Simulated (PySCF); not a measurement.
**C6H7F2NSi: density, localisation and related maps**

```yaml
atoms:
  - { symbol: N, position_ang: [1.7663, -1.1048, -1.6517] }
  - { symbol: C, position_ang: [0.8554, -0.8951, -0.9862] }
  - { symbol: C, position_ang: [-0.2640, -0.5909, -0.2180] }
  - { symbol: C, position_ang: [-1.7321, -0.8039, -0.4748] }
  - { symbol: C, position_ang: [-1.1172, -1.3192, 0.7785] }
  - { symbol: C, position_ang: [-0.4186, -0.0631, 1.1998] }
  - { symbol: Si, position_ang: [-1.3208, 1.5894, 1.5268] }
  - { symbol: C, position_ang: [0.7718, -0.2661, 2.1079] }
  - { symbol: F, position_ang: [1.6712, 0.7387, 1.9520] }
  - { symbol: F, position_ang: [1.4383, -1.4182, 1.8519] }
  - { symbol: H, position_ang: [-2.3910, 0.0558, -0.4280] }
  - { symbol: H, position_ang: [-2.0027, -1.5256, -1.2357] }
  - { symbol: H, position_ang: [-1.0525, -2.3116, 1.1749] }
  - { symbol: H, position_ang: [-1.2185, 2.4098, 0.3244] }
  - { symbol: H, position_ang: [-2.7093, 1.2642, 1.8593] }
  - { symbol: H, position_ang: [-0.6686, 2.2237, 2.6669] }
  - { symbol: H, position_ang: [0.4854, -0.2849, 3.1725] }
```

Geometry: GFN2-xTB.

Theory: PySCF 2.14.0, PBE0/pcSseg-1, SCF density, gas phase, non-relativistic.

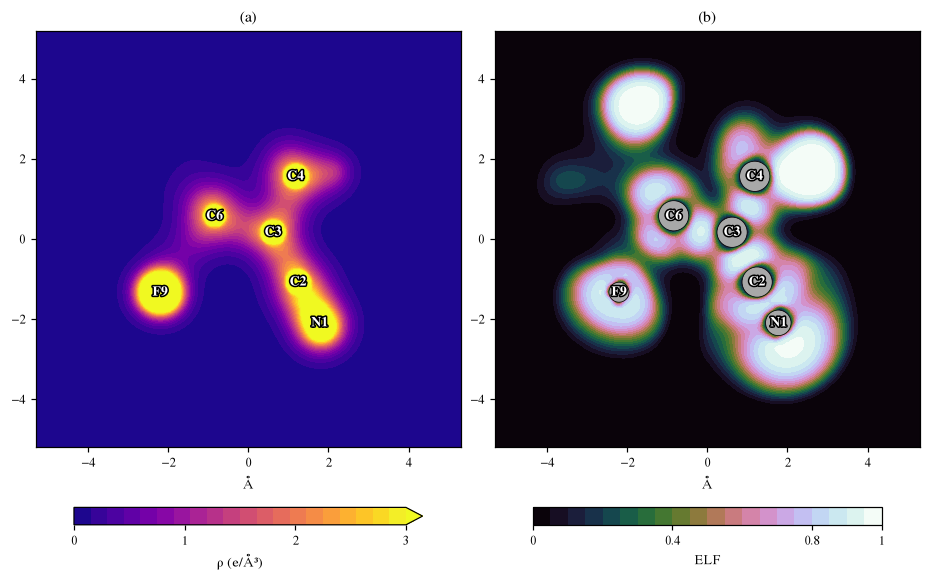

Figure 1. (a) total electron density; (b) ELF on the plane of atoms C2, C3 and C4. Grey discs cover the atomic cores in the ELF map.

**Read the bonding off the picture.**

- Atoms in the plane: N, C and F.
- C–N (1.15 Å): the density is about 3.5 e/Å³ at the midpoint; the ELF peaks at about 0.85 between the atoms: a multiple bond.
- C–C (1.39 Å): ρ is about 2 e/Å³ halfway; the ELF peaks at about 0.95 between the atoms, as expected for a covalent bond.
- C–C (1.51 Å): the density is about 1.6 e/Å³ at the midpoint; the ELF peaks at about 0.85 between the atoms, as expected for a shared electron pair.
- The ELF also peaks beside N1 and F9, away from the bonds: lone-pair regions.

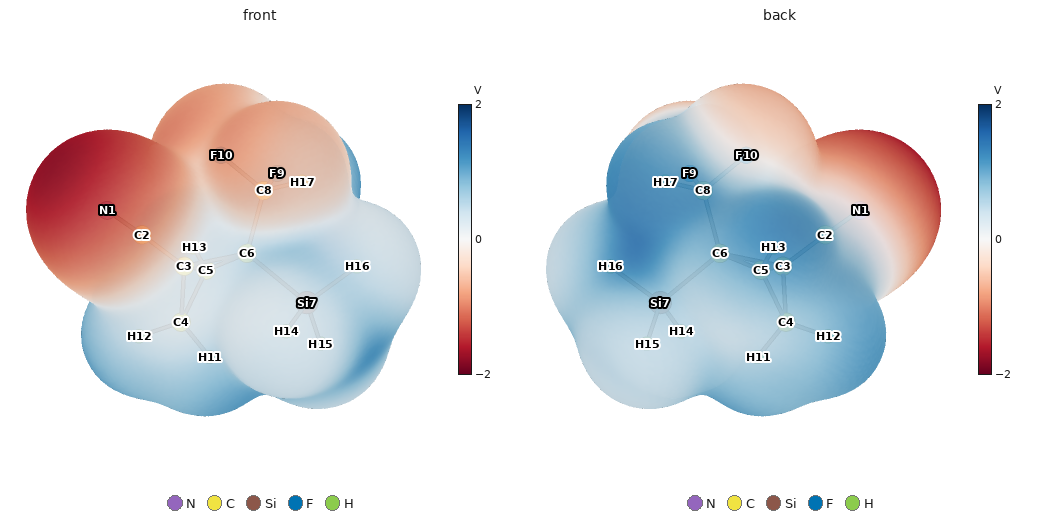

Figure 2. The molecular electrostatic potential painted on the density surface at 0.001 e/bohr³, seen from the front and from behind; the colour scale runs from red (negative) to blue (positive).

**Where is the surface potential most negative and most positive?**

The most negative region (about −1.7 V) lies over N1, the most positive (about +1.4 V) over Si7 and H17. N1 is a likely acceptor of a hydrogen bond.

**How polar is the molecule by this calculation?**

Its dipole moment is 5.66 D.

Run time: the PBE0/pcSseg-1 NMR shielding run behind this (17 atoms in its input) needed 94 s (wall time) on one thread of Arm Neoverse N1, with a peak memory of 0.93 GiB. The host was shared, so the time is rough.
